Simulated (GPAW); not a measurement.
# Charge redistribution in VO₂

VO₂ (space group P4₂/mnm, No. 136); a = 4.602 Å and c = 2.851 Å. The map shows the electron density less that of free, spherical, neutral atoms set at the same places, in a plane through a V atom and its nearest O neighbour. It comes from a PBE density from GPAW (a 550 eV cutoff and 4 × 4 × 7 k-points). The cell and the atoms were relaxed with PBE first. The run is spin-polarised and started ferromagnetic. Red marks more electrons than in the free atoms, blue fewer; grey discs hide the 0.65 Å about each nucleus in or near the plane.

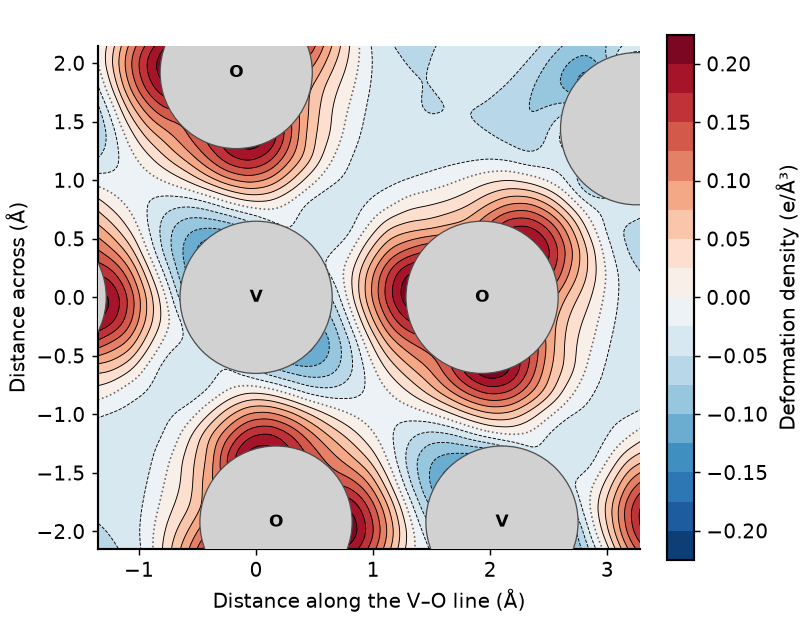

V and O are 1.93 Å apart. Halfway between them the deformation density is 0.095 e/Å³. This pile-up between the nuclei is the sign of a covalent bond. Counted over the region closer to an atom than to any other, the charges are O −0.19 e and V +0.38 e (positive where electrons were lost). Charges counted in this way are much smaller than oxidation numbers. In the whole cell, more than half an ångström from the nuclei, the deformation density runs from −0.177 to 0.247 e/Å³.

Values given without a source come from calculations.

Run time: 21 s on 4 MPI ranks of Arm Neoverse V2, shared host (GPAW, SCF and density, PBE, spin-polarised, VO2, 6 atoms, k-mesh 7×4×4, cutoff 550 eV).
